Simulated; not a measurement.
# SrHfO3 (model cell, started as cubic perovskite with Hf in the octahedra): a soft mode frozen in

Which phase does SrHfO3 (model cell, started as cubic perovskite with Hf in the octahedra) fall into along its unstable mode, and how much energy does it gain?

Calculated with an electronic-structure code; DFT LDA, scalar-relativistic, plane waves, PAW; PAW set soft_1.

The structure was built from a prototype and need not be the compound's stable phase.

### Step 1. Set-up

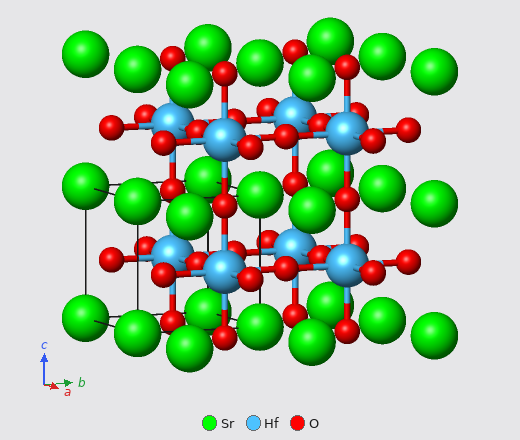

The starting structure, seen slightly off an axis (strontium green, hafnium blue, oxygen red). 2×2×2 cells are drawn. Some periodic images of atoms are drawn too.

### Step 2. Phonons on a q mesh

The cell comes from relaxations at this level that are not shown. Stability and thermal properties need the whole zone. Linear response on a 4×4×4 q mesh gives force constants as far as a supercell of that size would, and the tensors from the zone-centre run are typed in so that the long-range dipole term is interpolated apart.

input.yaml reads:

```yaml
crystal:
  lattice:
    - [4.0685590772, 0.0, 0.0]
    - [0.0, 4.0685590772, 0.0]
    - [0.0, 0.0, 4.0685590772]
  atoms:
    - { symbol: Sr, position: [0.0, 0.0, 0.0] }
    - { symbol: Hf, position: [0.5, 0.5, 0.5] }
    - { symbol: O, position: [0.5, 0.5, 0.0] }
    - { symbol: O, position: [0.5, 0.0, 0.5] }
    - { symbol: O, position: [0.0, 0.5, 0.5] }
kpoints:
  mp_grid: { grid: [8, 8, 8] }
hamiltonian:
  xc: lda
  pseudopotentials: { kind: paw, paw: { folder: soft_1 }, xc_functional: pbe }
scf:
  occupations: { method: fixed }
output:
  eigenvalues: true
phonons:
  method: dfpt
  qmesh: [4, 4, 4]
  temperatures: { t_max: 1000, t_step: 50 }
  qpath:
    path:
      - [[0.0, 0.0, 0.0], [0.0, 0.5, 0.0], [0.5, 0.5, 0.0], [0.0, 0.0, 0.0], [0.5, 0.5, 0.5], [0.0, 0.5, 0.0]]
      - [[0.5, 0.5, 0.5], [0.5, 0.5, 0.0]]
    npoints: 10
  non_analytic_term:
    high_frequency_dielectric_tensor: [[4.4835, 0.0, 0.0], [0.0, 4.4835, 0.0], [0.0, 0.0, 4.4835]]
    born_effective_charges:
      - { species: Sr, tensor: [[2.5858, 0.0, 0.0], [0.0, 2.5858, 0.0], [0.0, 0.0, 2.5858]] }
      - { species: Hf, tensor: [[5.8021, 0.0, 0.0], [0.0, 5.8021, 0.0], [0.0, 0.0, 5.8021]] }
      - { species: O, tensor: [[-1.8735, 0.0, 0.0], [0.0, -1.8735, 0.0], [0.0, 0.0, -4.641]] }
      - { species: O, tensor: [[-1.8735, 0.0, 0.0], [0.0, -4.641, 0.0], [0.0, 0.0, -1.8735]] }
      - { species: O, tensor: [[-4.641, 0.0, 0.0], [0.0, -1.8735, 0.0], [0.0, 0.0, -1.8735]] }
    source: "zone-centre run at this cell"
```

Launch:

```sh
$ dft run input.yaml --threads 8 --pin off --max-ram 16384MiB --backend cpu --events-out ev --progress --plain --runs-dir out
```

Numbers of over 12 decimals in the logs are rounded to 6 here.

The program printed:

```text
Engine: dft, aarch64-unknown-linux-gnu
Pseudopotentials: kind: paw
Pseudopotential: Sr, paw, valence charge 10, recommended cutoff 420 eV (normal), soft_1/Sr.paw
Pseudopotential: Hf, paw, valence charge 26, recommended cutoff 420 eV (normal), soft_1/Hf.paw
Pseudopotential: O, paw, valence charge 6, recommended cutoff 420 eV (normal), soft_1/O.paw
Functional definition: SPW92
  exchange = slater_x
  correlation = pw_c
Crystal: 5 atoms, lattice volume = 67.348 Å³
Basis set: ecut = 420 eV, 1357 PW (Γ), exchange–correlation on 60×60×60 points (8 copies of the dense FFT grid, shifted against one another)
Bands: 33, of which v1, the nominal top of the filled ones, is band 27 counted from 1 (26 counted from 0)
Symmetry: 48 space group operations
k-points: 35 of 512
Non-local potential: Sr, projectors of the file, l = 0: 3, l = 1: 2, l = 2: 2
Non-local potential: Hf, projectors of the file, l = 0: 3, l = 1: 2, l = 2: 2, l = 3: 3
Non-local potential: O, projectors of the file, l = 0: 2, l = 1: 2, l = 2: 1
PAW form: soft (Blöchl's): semilocal exchange-correlation on the pseudo side does not see the compensation charge
PAW frozen core: Sr, regenerated for the run's functional, and the local potential with it (the file was generated under x = pbe(κ = 0.804, μ = 0.219515), c = pbe(β = 0.066725))
PAW frozen core: Hf, regenerated for the run's functional, and the local potential with it (the file was generated under x = pbe(κ = 0.804, μ = 0.219515), c = pbe(β = 0.066725))
PAW frozen core: O, regenerated for the run's functional, and the local potential with it (the file was generated under x = pbe(κ = 0.804, μ = 0.219515), c = pbe(β = 0.066725))
PAW one-centre angular grid: Sr, 110 points (default); XC on 64 Gauss nodes
PAW one-centre angular grid: Hf, 590 points (default); XC on 64 Gauss nodes
PAW one-centre angular grid: O, 110 points (default); XC on 64 Gauss nodes
Initial density: superposition of atomic densities (chi_scale 0.1, normalization cell, long waves kept (reshape's long-wave potential 0.00 eV rms))
Initial wavefunctions: pseudopotential atomic-orbital guess
Functional: x = slater, c = lda
SCF iter   1: F=—  HF=-20598.539665 eV  |F-HF|=—  |Δ(HF+E_count)|=         —  Δρ=9.14e-2  dr2=4.71e0  ethr=3.10e-3  ⟨swp⟩=5.1  Hψ=4337  notcnv=0  defer=106
preconditioner: auto → Resta (q_TF=auto, 2.630 Å⁻¹)  ε∞=4.1  [insulator: Δε(μ)=2.225 eV  Ē_g=18.147 eV  n_scr=18 (ndim 8)  ℏωp=32.0 eV  f_vac=0.000  ε∞_Penn≈4.1]
SCF iter   2: F=—  HF=-20597.411078 eV  |F-HF|=—  |Δ(HF+E_count)|=    1.13e0  Δρ=3.43e-2  dr2=6.86e-1  ethr=3.10e-3  ⟨swp⟩=2.7  Hψ=2581  notcnv=0  defer=104
SCF iter   3: F=—  HF=-20597.215359 eV  |F-HF|=—  |Δ(HF+E_count)|=   1.96e-1  Δρ=1.85e-2  dr2=1.97e-1  ethr=1.27e-3  ⟨swp⟩=2.0  Hψ=1819  notcnv=0  defer=120
SCF iter   4: F=—  HF=-20597.169455 eV  |F-HF|=—  |Δ(HF+E_count)|=   4.59e-2  Δρ=5.68e-3  dr2=1.12e-2  ethr=3.66e-4  ⟨swp⟩=3.1  Hψ=2212  notcnv=0  defer=131
SCF iter   5: F=—  HF=-20597.174250 eV  |F-HF|=—  |Δ(HF+E_count)|=   4.80e-3  Δρ=2.10e-3  dr2=2.60e-3  ethr=2.07e-5  ⟨swp⟩=2.1  Hψ=1987  notcnv=0  defer=132
SCF iter   6: F=—  HF=-20597.173281 eV  |F-HF|=—  |Δ(HF+E_count)|=   9.70e-4  Δρ=3.69e-4  dr2=9.40e-5  ethr=4.81e-6  ⟨swp⟩=2.0  Hψ=2122  notcnv=0  defer=133
SCF iter   7: F=—  HF=-20597.173355 eV  |F-HF|=—  |Δ(HF+E_count)|=   7.46e-5  Δρ=1.34e-4  dr2=1.10e-5  ethr=1.74e-7  ⟨swp⟩=2.0  Hψ=2026  notcnv=0  defer=115
SCF iter   8: F=—  HF=-20597.173364 eV  |F-HF|=—  |Δ(HF+E_count)|=   8.34e-6  Δρ=3.65e-5  dr2=9.19e-7  ethr=2.03e-8  ⟨swp⟩=2.0  Hψ=1828  notcnv=0  defer=92
SCF iter   9: F=—  HF=-20597.173356 eV  |F-HF|=—  |Δ(HF+E_count)|=   7.21e-6  Δρ=6.93e-6  dr2=3.70e-8  ethr=1.70e-9  ⟨swp⟩=2.1  Hψ=1680  notcnv=0  defer=72
SCF iter  10: F=—  HF=-20597.173356 eV  |F-HF|=—  |Δ(HF+E_count)|=   3.38e-9  Δρ=6.98e-7  dr2=2.88e-10  ethr=6.85e-11  ⟨swp⟩=2.1  Hψ=2023  notcnv=0  defer=72
SCF iter  11: F=—  HF=-20597.173356 eV  |F-HF|=—  |Δ(HF+E_count)|=  1.46e-11  Δρ=3.42e-7  dr2=6.31e-11  ethr=1.00e-12  ⟨swp⟩=2.0  Hψ=1981  notcnv=0  defer=72
SCF iter  12: F=-20597.173356 eV  HF=-20597.173356 eV  |F-HF|=1.46e-11  |Δ(HF+E_count)|=  1.46e-11  Δρ=1.05e-7  dr2=6.60e-12  ethr=1.00e-12  ⟨swp⟩=13.4  Hψ=8606  notcnv=0
SCF 1 converged in 12 iterations: F = -20597.173356 eV  dr2 = 6.60e-12
  greatest PAW one-centre occupation: 0.998 electrons in one spin orbital (limit 2), on the Hf atom at site 1 (counted from 0), in its partial waves of l = 3
NSCF: frozen V_eff on 35 k-points
NSCF: frozen V_eff on 125 k-points
DFPT response loops at q = (0, 0, 0) (fractional): preconditioner auto → none (the input reference at scf.mixing.eps_inf says where Resta's filter doesn't serve); β = 0.50; Broyden in place of MSR1
NSCF: frozen V_eff on 400 k-points
DFPT response loops at q = (0, 0, 0.25) (fractional): preconditioner auto → Resta (q_TF=auto, 2.630 Å⁻¹)  ε∞=4.0 (no band partly filled); β = 1.00, the filter's whole step (`scf.mixing.beta` (0.50) is not read by the response loops at its default; to damp them type it under 1.00, their step now; it binds the ground state too); Broyden in place of MSR1
NSCF: frozen V_eff on 250 k-points
DFPT response loops at q = (0, 0, -0.5) (fractional): mixed as the last ones told, above
NSCF: frozen V_eff on 640 k-points
DFPT response loops at q = (0, 0.25, 0.25) (fractional): mixed as the last ones told, above
NSCF: frozen V_eff on 400 k-points
DFPT response loops at q = (0, 0.25, -0.5) (fractional): mixed as the last ones told, above
NSCF: frozen V_eff on 250 k-points
DFPT response loops at q = (0, -0.5, -0.5) (fractional): mixed as the last ones told, above
NSCF: frozen V_eff on 1024 k-points
DFPT response loops at q = (0.25, 0.25, 0.25) (fractional): preconditioner auto → none (the input reference at scf.mixing.eps_inf says where Resta's filter doesn't serve); β = 0.50; Broyden in place of MSR1
NSCF: frozen V_eff on 640 k-points
DFPT response loops at q = (0.25, 0.25, -0.5) (fractional): preconditioner auto → Resta (q_TF=auto, 2.630 Å⁻¹)  ε∞=4.0 (no band partly filled); β = 1.00, the filter's whole step (`scf.mixing.beta` (0.50) is not read by the response loops at its default; to damp them type it under 1.00, their step now; it binds the ground state too); Broyden in place of MSR1
NSCF: frozen V_eff on 400 k-points
DFPT response loops at q = (0.25, -0.5, -0.5) (fractional): mixed as the last ones told, above
NSCF: frozen V_eff on 250 k-points
DFPT response loops at q = (-0.5, -0.5, -0.5) (fractional): preconditioner auto → none (the input reference at scf.mixing.eps_inf says where Resta's filter doesn't serve); β = 0.50; Broyden in place of MSR1
SCF converged after 12 iterations
Free energy (F): -20597.173356 eV
Harris-Foulkes:  -20597.173356 eV  (|F-HF|=1.46e-11)
Internal energy: -20597.173356 eV  (E = F + TS)
E sigma→0 (E₀):  -20597.173356 eV
Fermi energy:    10.490427 eV
--- Per-component energies (eV) ---
  E_band       = -139.595604
  E_kinetic    = 1146.817195
  E_local      = -9450.980066  (includes V_loc(G=0)·N_el)
  E_nonlocal   = 480.030710
  E_hartree    = 4312.921865
  E_xc         = -651.496003
  E_vxc        = -685.144433  (∫ρ·V_xc dr)
  E_paw        = -10508.379013  (= ΣΔE_a)
  E_vpaw       = -256.165073  (= ΣTr[D̂ρ^β])
  E_aug_tail   = 0.002416  (compensation charges beyond the density's cutoff)
  E_ewald      = -5929.132448
  E_core_change = 3.041987  (= ΣΔE_core)
  E_smearing   = -0.000000  (= −TS)
  E_closure    = -0.000000  (closes the sum)
  Σ components = -20597.173356   (vs F -20597.173356, Δ=0.00e0)
--- Band table (eV; the first three rows and the last of 35) ---
  k-point 0: bands = [... 23 lower, 9.4740, 10.3638, 10.3638, 10.3638, 14.1916, 14.1916, 14.1916, 15.2151, ... 2 higher]
  k-point 1: bands = [... 23 lower, 9.3530, 9.8270, 10.3093, 10.3093, 14.2625, 14.6000, 14.6000, 15.5561, ... 2 higher]
  k-point 2: bands = [... 23 lower, 8.9237, 9.0872, 10.2285, 10.2285, 14.4528, 15.5691, 15.5691, 16.1568, ... 2 higher]
  k-point 34: bands = [... 23 lower, 6.8691, 10.4904, 10.4904, 10.4904, 16.7801, 16.7801, 16.7801, 18.9291, ... 2 higher]
--- Phonons (Γ-DFPT): 4 representative perturbations + reference (Σ response iterations 12) ---
  ASR residual: 6.197e-5 → 0.000e0 eV/Å²; symmetrization residual: 1.559e-6 eV/Å²
  ASR residual per site (eV/Å²): 1.02e-5 1.97e-5 6.20e-5 6.20e-5 6.20e-5
  Γ frequencies (cm⁻¹): -68.48 -68.48 -68.48 0.00 0.00 0.00 101.32 101.32 101.32 177.81 177.81 177.81 612.51 612.51 612.51
--- Phonons (arbitrary-q DFPT): 10 irreducible q on the 4×4×4 mesh ---
  q = [0.0000, 0.0000, 0.0000] (star 1, of the zone-centre solve; hermiticity 1.57e-7, symmetrization 2.28e-12): -68.48 -68.48 -68.48 0.00 0.00 0.00 101.32 101.32 101.32 177.81 177.81 177.81 612.51 612.51 612.51
  q = [0.0000, 0.0000, 0.2500] (star 6, 9 solved perturbations in 1560 linear systems a pass and spin channel, the states on 200 of 512 k-point pairs; hermiticity 9.07e-8, symmetrization 1.19e-12): -27.21 -27.21 47.68 47.68 117.25 136.48 144.83 144.83 150.02 199.18 199.18 360.96 609.04 609.04 803.26
  q = [0.0000, 0.0000, -0.5000] (star 3, 9 solved perturbations in 975 linear systems a pass and spin channel, the states on 125 of 512 k-point pairs; hermiticity 1.00e-7, symmetrization 1.68e-12): 47.01 47.01 60.35 60.35 147.74 149.85 149.85 161.42 183.11 239.22 239.22 373.01 605.29 605.29 824.87
  q = [0.0000, 0.2500, 0.2500] (star 12, 9 solved perturbations in 2460 linear systems a pass and spin channel, the states on 320 of 512 k-point pairs; hermiticity 1.04e-7, symmetrization 3.55e-14): -77.50 -7.33 37.71 84.33 89.57 130.42 144.00 188.88 203.38 237.53 249.99 371.80 605.64 652.12 824.26
  q = [0.0000, 0.2500, -0.5000] (star 12, 15 solved perturbations on 200 of 512 k-point pairs; hermiticity 1.25e-7, symmetrization 1.38e-14): -101.74 37.57 55.42 57.44 97.24 136.43 174.02 197.09 240.01 258.07 287.04 381.69 601.97 659.50 844.62
  q = [0.0000, -0.5000, -0.5000] (star 3, 9 solved perturbations in 975 linear systems a pass and spin channel, the states on 125 of 512 k-point pairs; hermiticity 1.09e-7, symmetrization 5.01e-14): -174.05 -33.65 -33.65 65.95 104.63 169.22 169.22 240.90 240.90 302.77 302.77 390.53 598.37 679.32 864.98
  q = [0.2500, 0.2500, 0.2500] (star 8, 4 solved perturbations in 1376 linear systems a pass and spin channel, the states on 512 of 512 k-point pairs; hermiticity 9.00e-8, symmetrization 7.20e-13): -93.62 -57.03 -57.03 64.11 64.11 79.14 183.50 193.50 193.50 298.93 298.93 372.64 648.04 648.04 842.89
  q = [0.2500, 0.2500, -0.5000] (star 12, 9 solved perturbations in 2460 linear systems a pass and spin channel, the states on 320 of 512 k-point pairs; hermiticity 1.69e-7, symmetrization 1.17e-12): -123.68 -82.08 -53.32 59.34 60.32 81.45 186.31 188.08 243.35 315.17 328.71 377.75 643.92 661.35 861.24
  q = [0.2500, -0.5000, -0.5000] (star 6, 9 solved perturbations in 1560 linear systems a pass and spin channel, the states on 200 of 512 k-point pairs; hermiticity 1.11e-7, symmetrization 2.92e-13): -180.52 -108.23 -108.23 68.82 68.82 69.40 181.54 241.22 241.22 344.10 344.10 379.67 646.77 674.51 878.36
  q = [-0.5000, -0.5000, -0.5000] (star 1, 4 solved perturbations in 350 linear systems a pass and spin channel, the states on 125 of 512 k-point pairs; hermiticity 1.51e-7, symmetrization 5.26e-12): -186.91 -186.91 -186.91 70.09 70.09 70.09 236.15 236.15 236.15 368.26 368.26 368.26 669.63 669.63 892.55
  sum rule: each row above includes the acoustic sum rule's correction from the zone centre's row sums; it moved no ω² by more than (1.03 cm⁻¹)²
  mesh force constants: q→R imaginary residual 1.23e-18; ASR residual 6.197e-5 → 0.000e0 eV/Å²; symmetrization residual 4.619e-14 eV/Å²
  interpolated dispersion: 63 rows × 15 modes
  density of states and harmonic sums: on the 16×16×16 q-mesh, interpolated from the force constants of a 4×4×4 supercell (with the dipole–dipole term of supplied tensors)
  largest difference from the sums on the solved wave vectors: F 8.15e-2 eV, S 1.10e-4 and C_V 2.80e-5 eV/K
  zero-point energy: 0.243923 eV/cell   skipped modes (ω ≤ 0): 328, of them read as no rigid motion or as one in doubt: 325 (1.923e0 modes/cell left out, lowest -186.91 cm⁻¹)   left out of the sums: 1.28e-1 of the cell's modes: C_V's classical limit lies that fraction below 3 k_B per atom; for a crystal, a wire or a layer, F and S can be off by more, and a phonons.interpolated_qmesh denser along its periods is the remedy for the sampling
```

Elapsed: 8.7 min, on 8 threads of Arm Neoverse V2, shared host; peak memory 2.8 GiB; 67 min of CPU time.

This step gave:

| Item | Value |
| --- | --- |
| gap on the k-mesh | 3.701 eV |
| volume per atom | 13.47 Å³ |
| sum-rule residual before enforcement | 6.20e-5 eV/Å² |
| lowest frequency on the path | -186.9 cm⁻¹ |
| point group | m-3m |
| highest frequency on the path or at a solved wavevector | 892.5 cm⁻¹ |
| highest optical mode at the zone centre (no LO-TO term) | 612.5 cm⁻¹ |
| lowest optical zone-centre mode | -68.48 cm⁻¹ |
| lowest mode on the q mesh (acoustic modes at Γ apart) | -186.9 cm⁻¹ |

Frequencies (cm⁻¹) solved at each irreducible wavevector; negative means imaginary. Frequencies by wavevector, by row:

```csv
q in reciprocal lattice units,star,mode 1,mode 2,mode 3,mode 4,mode 13,mode 14,mode 15
0 0 0,1,-68.5,-68.5,-68.5,0,612.5,612.5,612.5
0 0 0.25,6,-27.2,-27.2,47.7,47.7,609,609,803.3
0 0 -0.5,3,47,47,60.4,60.4,605.3,605.3,824.9
0 0.25 0.25,12,-77.5,-7.3,37.7,84.3,605.6,652.1,824.3
0 0.25 -0.5,12,-101.7,37.6,55.4,57.4,602,659.5,844.6
0 -0.5 -0.5,3,-174.1,-33.6,-33.6,66,598.4,679.3,865
0.25 0.25 0.25,8,-93.6,-57,-57,64.1,648,648,842.9
0.25 0.25 -0.5,12,-123.7,-82.1,-53.3,59.3,643.9,661.4,861.2
0.25 -0.5 -0.5,6,-180.5,-108.2,-108.2,68.8,646.8,674.5,878.4
-0.5 -0.5 -0.5,1,-186.9,-186.9,-186.9,70.1,669.6,669.6,892.5
```

Interpolated from a 4×4×4 q mesh, with the LO-TO term (at Γ the limit along the path; where Γ stands inside the path, tables give the limit on arrival). Phonon branches along the path, in cm⁻¹:

```
    point  branch 1  branch 2  branch 3  branch 4  branch 12  branch 13  branch 14  branch 15
        Γ       -68       -68         0         0        348        612        612        776
        X        47        47        60        60        373        605        605        825
        M      -174       -34       -34        66        390        598        679        865
        Γ       -68       -68         0         0        348        612        612        776
        R      -187      -187      -187        70        368        670        670        892
        X        47        47        60        60        373        605        605        825
jump to R      -187      -187      -187        70        368        670        670        892
        M      -174       -34       -34        66        390        598        679        865
```

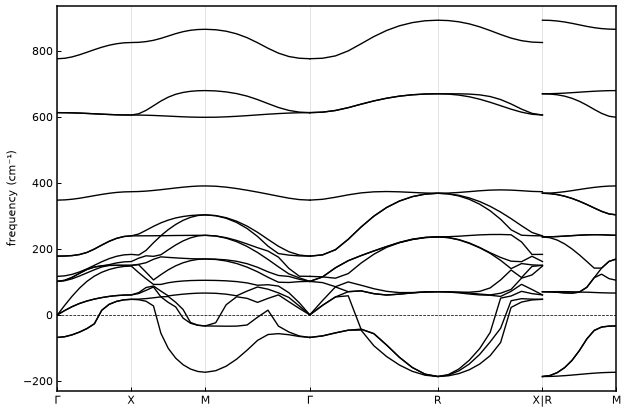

Phonon branches along the path.

Symmetry leaves 10 wavevectors to solve. The lowest mode among them, the acoustic zeros apart, lies at q = (-0.5, -0.5, -0.5) and is imaginary, 186.9i cm⁻¹, so the energy falls along it.

### Step 3. The mode frozen in, largest atomic shift 0 Å

The mode followed lies at q = (-0.5, -0.5, -0.5) with frequency 186.9i cm⁻¹ and is 3-fold degenerate, the softest among the wavevectors solved. At small amplitude the distorted cell has space group no. 140 by a symmetry search on the positions. The undistorted cell that holds it gives the zero of energy on the same k mesh.

System of this step: SrHfO3 (model cell, started as cubic perovskite with Hf in the octahedra). The structure is cubic, space group Pm-3m (No. 221). The conventional cell has a = 4.069 Å, b = 4.069 Å, c = 4.069 Å, α = 90.00°, β = 90.00°, γ = 90.00°. Nearest to Sr lie 12 O at 2.88 Å. Nearest to Hf lie 6 O at 2.03 Å. Nearest to O lie 2 Hf at 2.03 Å and 4 Sr at 2.88 Å. Farther neighbours and most contacts between anions are not listed.

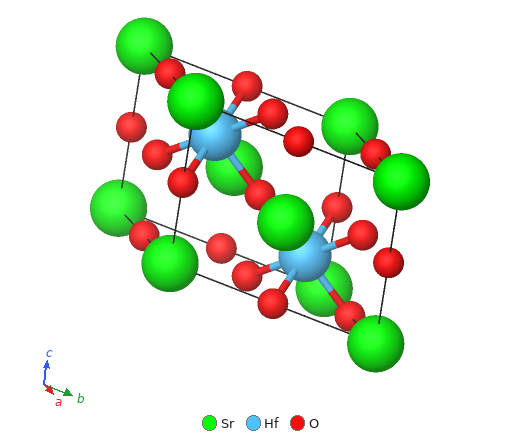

The cell of this step (strontium green, hafnium blue, oxygen red). Some periodic images of atoms are drawn too.

input.yaml reads:

```yaml
crystal:
  lattice:
    - [4.0685590772, 4.0685590772, 0.0]
    - [4.0685590772, 0.0, 4.0685590772]
    - [4.0685590772, 0.0, -4.0685590772]
  atoms:
    - { symbol: Sr, position: [0.0, 0.0, 0.0] }
    - { symbol: Sr, position: [0.0, 0.5, 0.5] }
    - { symbol: Hf, position: [0.5, 0.25, 0.75] }
    - { symbol: Hf, position: [0.5, 0.75, 0.25] }
    - { symbol: O, position: [0.5, 0.0, 0.0] }
    - { symbol: O, position: [0.5, 0.5, 0.5] }
    - { symbol: O, position: [0.0, 0.5, 0.0] }
    - { symbol: O, position: [0.0, 0.0, 0.5] }
    - { symbol: O, position: [0.5, 0.0, 0.5] }
    - { symbol: O, position: [0.5, 0.5, 0.0] }
kpoints:
  mp_grid: { grid: [6, 6, 6] }
hamiltonian:
  xc: lda
  pseudopotentials: { kind: paw, paw: { folder: soft_1 }, xc_functional: pbe }
scf:
  occupations: { method: gaussian, width: 0.02 }
output:
  forces: true
  stress: true
  eigenvalues: true
```

The program printed:

```text
[...]
Crystal: 10 atoms, lattice volume = 134.695 Å³
Basis set: ecut = 420 eV, 2685 PW (Γ)
Bands: 65, of which v1, the nominal top of the filled ones, is band 54 counted from 1 (53 counted from 0)
Symmetry: 96 space group operations
[...]
k-points: 16 of 216
[...]
k-point 0: bands = [... 50 lower, 10.3638, 10.4904, 10.4904, 10.4904, 14.1915, 14.1915, 14.1915, 15.2151, ... 5 higher]
  k-point 1: bands = [... 50 lower, 10.1244, 10.3167, 10.3167, 10.4141, 14.5527, 14.5698, 14.5698, 15.6714, ... 5 higher]
  k-point 2: bands = [... 50 lower, 9.7161, 9.9510, 9.9510, 10.2132, 15.3065, 15.3065, 15.4961, 16.5582, ... 5 higher]
  k-point 15: bands = [... 50 lower, 9.5338, 9.7885, 9.9933, 10.2125, 15.4113, 16.5868, 16.9101, 17.1362, ... 5 higher]
[key lines of the parts left out:]
SCF converged after 9 iterations
Free energy (F): -41194.346329 eV
Fermi energy:    12.340956 eV
P = ⅓ Tr σ = -0.0018 GPa (-0.018 kbar)
```

Wall time 1.6 s (8 threads); peak memory 0.69 GiB.

This step gave:

* pressure: -0.001764 GPa
* energy from the undistorted cell: 0 meV/atom

At this level the gap is 3.70 eV on the k-mesh of the self-consistent run, which can miss the band edges.

(Continued in part 2 of 3.)

[Logs are printed without paths, hosts, clocks, repeated set-up lines and the standing remarks that a program may print on its own settings, such as how far it seeks lower states.]

[Hosts, paths, dates, database ids (printed as entryN), source tags and the programs' standing remarks are cut or masked in the printed files.]
